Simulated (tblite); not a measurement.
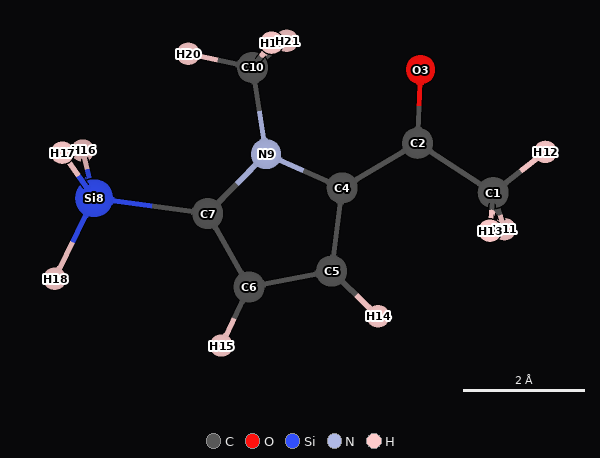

*The starting structure (ball-and-stick view, seen on its broad side; atoms are numbered from 1 in the order of the input).*

Bond lengths as drawn: C–C 1.39 to 1.50 Å, C–H 1.08 to 1.10 Å, C–N 1.39 to 1.45 Å, C–O 1.22 Å, C–Si 1.92 Å and H–Si 1.48 to 1.49 Å.

**C7H11NOSi: geometry relaxation**

- system: C7H11NOSi, SMILES CC(=O)c1ccc([SiH3])n1C
- method: GFN2-xTB geometry optimisation, gas phase (tblite 0.8.0)

It belongs to a series of runs on one base structure; here: H replaced by SiH3.

Input file:
```
{"job": {"kind": "relax", "xc": "GFN2-xTB", "basis": "xTB"}, "charge": 0, "multiplicity": 1}
C     -3.324800    -0.249000     0.335900
C     -2.079600     0.583300     0.194100
O     -2.143700     1.804000     0.206500
C     -0.813800    -0.140500     0.072800
C     -0.614500    -1.519700     0.078200
C      0.761000    -1.765300    -0.069600
C      1.431400    -0.540600    -0.146400
Si     3.321600    -0.263700    -0.330800
N      0.447600     0.432200    -0.048400
C      0.652200     1.872000    -0.076800
H     -3.289400    -0.863700     1.237400
H     -4.202100     0.416000     0.421300
H     -3.472200    -0.873000    -0.538000
H     -1.378600    -2.275900     0.151100
H      1.235900    -2.730800    -0.106000
H      3.789600     0.519700     0.841700
H      3.549700     0.505000    -1.578800
H      3.995500    -1.591600    -0.394700
H      0.113400     2.285700    -0.931300
H      1.719600     2.111400    -0.183600
H      0.292300     2.301500     0.864700
```

The first line tells a small driver script what to run in tblite; the rest is the geometry in Å.

Run on 1 CPU thread, shared host.

Launched with:
```bash
OMP_NUM_THREADS=1 python <driver script> task.json out
```

Output:
```
step      E/eV     max force
  0    -797.66217    0.970
  1    -797.71117    0.648
  2    -797.74238    0.565
  3    -797.76347    0.445
  4    -797.77745    0.194
  5    -797.78398    0.188
  6    -797.78977    0.165
  7    -797.79426    0.171
  8    -797.79848    0.136
  9    -797.80213    0.121
 10    -797.80484    0.105
 11    -797.80661    0.081
 12    -797.80778    0.072
 13    -797.80866    0.059
 14    -797.80938    0.052
 15    -797.81006    0.076
 16    -797.81065    0.072
 17    -797.81096    0.034
 18    -797.81107    0.019
 19    -797.81113    0.017
 20    -797.81120    0.024
 21    -797.81128    0.021
 22    -797.81134    0.018
 23    -797.81139    0.014
 24    -797.81144    0.020
 25    -797.81151    0.027
 26    -797.81159    0.023
 27    -797.81164    0.015
 28    -797.81168    0.013
 29    -797.81170    0.013
 30    -797.81172    0.010
```

Trajectory as extended XYZ (Å, eV, eV/Å), 5 of the 31 frames kept, from step=0 to step=30:
```
21
Properties=species:S:1:pos:R:3:forces:R:3 step=0 energy=-797.66217
C    -3.3248   -0.2490    0.3359   -0.6060   0.1410   0.1810
C    -2.0796    0.5833    0.1941    0.5970   0.4630   0.1030
O    -2.1437    1.8040    0.2065    0.0450  -0.1990  -0.0600
C    -0.8138   -0.1405    0.0728    0.6220  -0.2310   0.0150
C    -0.6145   -1.5197    0.0782    0.4710  -0.2750  -0.1930
C     0.7610   -1.7653   -0.0696   -0.2990   0.3580   0.0920
C     1.4314   -0.5406   -0.1464   -0.8410   0.4660   0.1280
Si    3.3216   -0.2637   -0.3308   -0.6390  -0.0900   0.0730
N     0.4476    0.4322   -0.0484    0.3710  -0.0610  -0.0950
C     0.6522    1.8720   -0.0768    0.3690  -0.5330   0.0380
H    -3.2894   -0.8637    1.2374    0.1140  -0.0180  -0.1970
H    -4.2021    0.4160    0.4213    0.4440  -0.1670  -0.0350
H    -3.4722   -0.8730   -0.5380    0.0920  -0.1860  -0.0190
H    -1.3786   -2.2759    0.1511    0.1120   0.1350   0.0110
H     1.2359   -2.7308   -0.1060   -0.0820   0.1220   0.0000
H     3.7896    0.5197    0.8417   -0.0600  -0.1920  -0.2730
H     3.5497    0.5050   -1.5788    0.0040  -0.1610   0.2520
H     3.9955   -1.5916   -0.3947   -0.2790   0.4750   0.0340
H     0.1134    2.2857   -0.9313   -0.0730   0.1310   0.2170
H     1.7196    2.1114   -0.1836   -0.2730  -0.2290   0.0230
H     0.2923    2.3015    0.8647   -0.0880   0.0510  -0.2950
21
Properties=species:S:1:pos:R:3:forces:R:3 step=8 energy=-797.79848
C    -3.3032   -0.2479    0.3349    0.0470   0.0150  -0.0150
C    -2.0453    0.5867    0.1988    0.1000   0.0390   0.0250
O    -2.0973    1.8052    0.1982   -0.0550   0.0030  -0.0060
C    -0.8016   -0.1501    0.0797    0.0600  -0.0380  -0.0170
C    -0.6080   -1.5292    0.0688    0.0120  -0.0860  -0.0010
C     0.7524   -1.7596   -0.0663    0.0460   0.0480   0.0070
C     1.3914   -0.5231   -0.1370    0.0230   0.0160  -0.0110
Si    3.2411   -0.2491   -0.3239   -0.0700  -0.0070   0.0120
N     0.4367    0.4354   -0.0478    0.0070  -0.0330  -0.0120
C     0.6599    1.8553   -0.0788   -0.0440  -0.0570   0.0090
H    -3.2595   -0.8764    1.2206    0.0700   0.0110   0.0210
H    -4.1502    0.4251    0.4164   -0.0790   0.0320   0.0100
H    -3.4395   -0.8891   -0.5318    0.0610   0.0010  -0.0400
H    -1.3721   -2.2739    0.1509   -0.0630  -0.0490   0.0040
H     1.2453   -2.7134   -0.1078   -0.0380   0.0640  -0.0010
H     3.7697    0.4991    0.8151   -0.0180   0.0860   0.1010
H     3.5355    0.4882   -1.5509   -0.0400   0.0860  -0.0980
H     3.9239   -1.5361   -0.3859   -0.0760  -0.0990   0.0080
H     0.1060    2.3018   -0.9096    0.0860  -0.0160   0.0380
H     1.7259    2.0598   -0.1854   -0.1010  -0.0250   0.0090
H     0.2800    2.3080    0.8410    0.0740   0.0080  -0.0440
21
Properties=species:S:1:pos:R:3:forces:R:3 step=15 energy=-797.81006
C    -3.2896   -0.2431    0.3334   -0.0100  -0.0150   0.0040
C    -2.0363    0.5915    0.2006    0.0240   0.0330  -0.0170
O    -2.0881    1.8094    0.1958    0.0070   0.0280   0.0040
C    -0.8023   -0.1584    0.0806    0.0320   0.0130  -0.0120
C    -0.6093   -1.5389    0.0687    0.0160   0.0070   0.0130
C     0.7533   -1.7595   -0.0649   -0.0040  -0.0200  -0.0130
C     1.3897   -0.5232   -0.1377   -0.0270   0.0010   0.0050
Si    3.2338   -0.2347   -0.3231   -0.0700  -0.0270   0.0100
N     0.4318    0.4285   -0.0486    0.0190   0.0280   0.0150
C     0.6576    1.8446   -0.0779    0.0280   0.0360  -0.0060
H    -3.2290   -0.8700    1.2185   -0.0010  -0.0240   0.0290
H    -4.1456    0.4203    0.4162   -0.0360  -0.0040   0.0020
H    -3.4078   -0.8828   -0.5368   -0.0040  -0.0170  -0.0230
H    -1.3751   -2.2844    0.1507    0.0060  -0.0140  -0.0010
H     1.2497   -2.7085   -0.1093   -0.0010  -0.0270   0.0010
H     3.7468    0.5164    0.8264   -0.0040   0.0310   0.0120
H     3.5096    0.5057   -1.5575   -0.0060   0.0320  -0.0140
H     3.8699   -1.5471   -0.3800    0.0030  -0.0210  -0.0010
H     0.1180    2.3007   -0.9096   -0.0070  -0.0170  -0.0150
H     1.7218    2.0399   -0.1848    0.0380   0.0010  -0.0040
H     0.2921    2.3106    0.8390   -0.0030  -0.0250   0.0120
21
Properties=species:S:1:pos:R:3:forces:R:3 step=22 energy=-797.81134
C    -3.2874   -0.2435    0.3332   -0.0160  -0.0080   0.0030
C    -2.0346    0.5958    0.1998   -0.0060  -0.0030  -0.0040
O    -2.0856    1.8139    0.1957   -0.0070  -0.0050   0.0020
C    -0.8009   -0.1557    0.0796    0.0020   0.0010   0.0100
C    -0.6102   -1.5373    0.0699    0.0000   0.0010  -0.0080
C     0.7512   -1.7613   -0.0660   -0.0050  -0.0070   0.0060
C     1.3882   -0.5255   -0.1370   -0.0060  -0.0030   0.0000
Si    3.2288   -0.2351   -0.3224    0.0070   0.0010   0.0000
N     0.4345    0.4289   -0.0471    0.0010   0.0010  -0.0070
C     0.6643    1.8448   -0.0785    0.0030   0.0000   0.0000
H    -3.2251   -0.8718    1.2185    0.0100   0.0010   0.0020
H    -4.1500    0.4127    0.4164    0.0060   0.0020   0.0000
H    -3.4041   -0.8843   -0.5374    0.0100   0.0010  -0.0040
H    -1.3738   -2.2856    0.1507   -0.0050   0.0140   0.0010
H     1.2459   -2.7116   -0.1092   -0.0040  -0.0130  -0.0010
H     3.7381    0.5249    0.8250   -0.0040   0.0010  -0.0030
H     3.5010    0.5139   -1.5546   -0.0040   0.0010   0.0030
H     3.8623   -1.5501   -0.3794    0.0060   0.0130  -0.0010
H     0.1227    2.2968   -0.9111    0.0020   0.0050  -0.0060
H     1.7291    2.0405   -0.1860    0.0030  -0.0100   0.0020
H     0.2968    2.3066    0.8394    0.0060   0.0080   0.0040
21
Properties=species:S:1:pos:R:3:forces:R:3 step=30 energy=-797.81172
C    -3.2861   -0.2466    0.3329   -0.0080  -0.0010   0.0020
C    -2.0355    0.5959    0.2000   -0.0020   0.0050  -0.0040
O    -2.0895    1.8137    0.1963    0.0040   0.0050   0.0010
C    -0.8009   -0.1538    0.0803   -0.0010   0.0010   0.0050
C    -0.6135   -1.5355    0.0702   -0.0030   0.0010  -0.0030
C     0.7473   -1.7637   -0.0652   -0.0070   0.0000   0.0020
C     1.3868   -0.5289   -0.1366   -0.0030   0.0000   0.0000
Si    3.2267   -0.2338   -0.3221    0.0100   0.0020  -0.0010
N     0.4353    0.4283   -0.0469    0.0010  -0.0020  -0.0030
C     0.6693    1.8439   -0.0791    0.0030  -0.0040   0.0010
H    -3.2207   -0.8746    1.2182   -0.0010   0.0010  -0.0010
H    -4.1496    0.4083    0.4163    0.0010  -0.0060   0.0000
H    -3.3999   -0.8872   -0.5384    0.0020   0.0030   0.0010
H    -1.3812   -2.2793    0.1514    0.0030  -0.0020   0.0000
H     1.2370   -2.7168   -0.1089    0.0040   0.0030   0.0000
H     3.7324    0.5306    0.8241   -0.0020  -0.0040   0.0020
H     3.4951    0.5192   -1.5527   -0.0030  -0.0030  -0.0020
H     3.8685   -1.5445   -0.3802    0.0020   0.0090   0.0000
H     0.1300    2.2979   -0.9123   -0.0010  -0.0030  -0.0010
H     1.7349    2.0353   -0.1863    0.0020  -0.0050  -0.0010
H     0.3046    2.3086    0.8386   -0.0020  -0.0010   0.0020
```

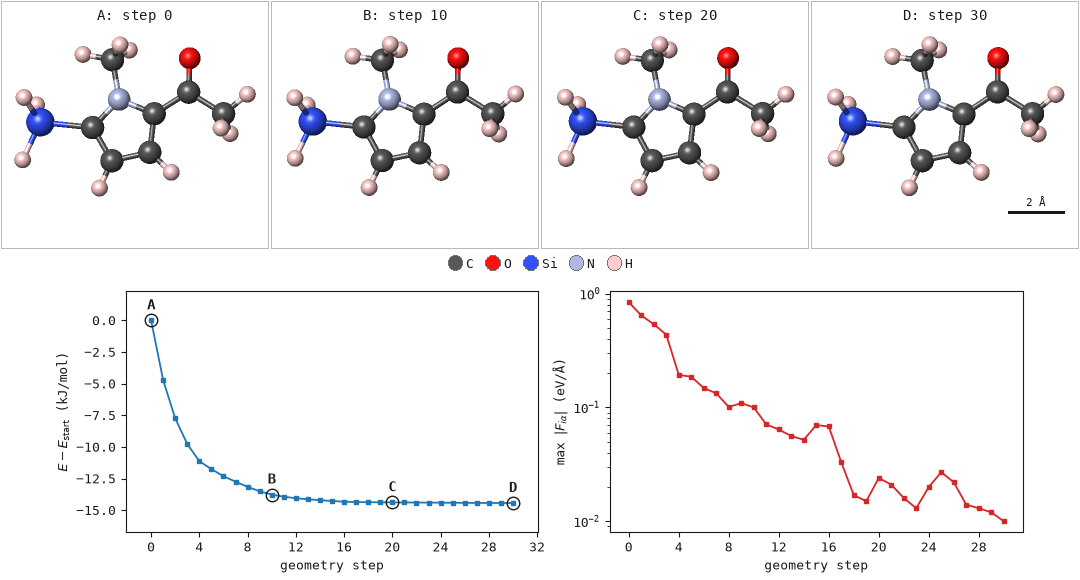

*Frames of the relaxation (ball-and-stick view, seen at a tilt) above the curves, on which the letters mark them (steps are counted from 0).*

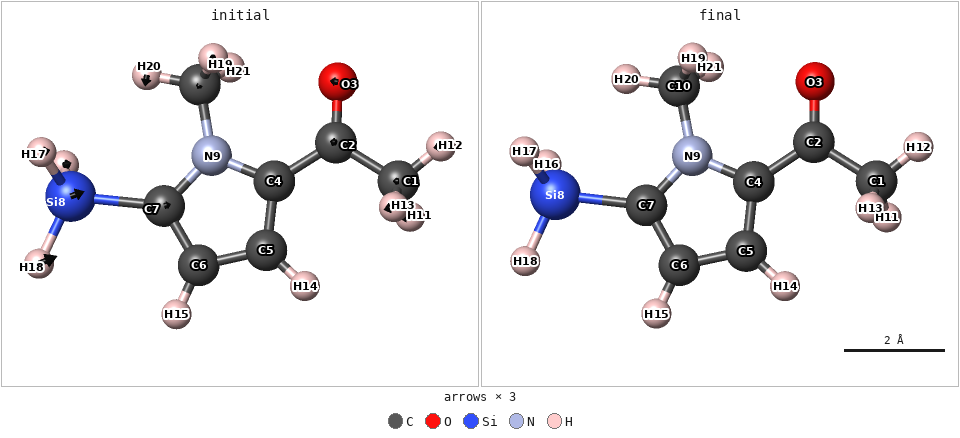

*Before (left) and after (right) the relaxation, at one scale (ball-and-stick view, seen at a tilt). The black arrows give the displacements, magnified 3 times.*

After 30 geometry steps the energy has fallen by 14.4 kJ/mol. The largest force component goes from 0.84 to 0.01 eV/Å. H18 moves most after the best rigid fit: 0.14 Å. By element the largest moves are H 0.14 Å, Si 0.10 Å, O 0.06 Å, C 0.05 Å, N 0.01 Å. Among the contacts that change: C7–Si8 1.919 → 1.873 Å, C7–N9 1.387 → 1.353 Å, Si8–H18 1.490 → 1.461 Å, N9–C10 1.455 → 1.435 Å. Among the angles that change: H19–C10–H21 111.2° → 107.4°, C2–C4–N9 126.0° → 123.8°, C4–N9–C10 122.5° → 124.6°. (Atoms are counted from 1 in the order of the input.)

Summary:

- outcome: converged
- total energy: −797.8117 eV
- peak memory: 0.24 GiB

Cost: the GFN2-xTB geometry optimisation behind this (21 atoms in its input) took 0.23 s of wall time on one thread of Arm Neoverse V2. The machine was shared with other jobs.
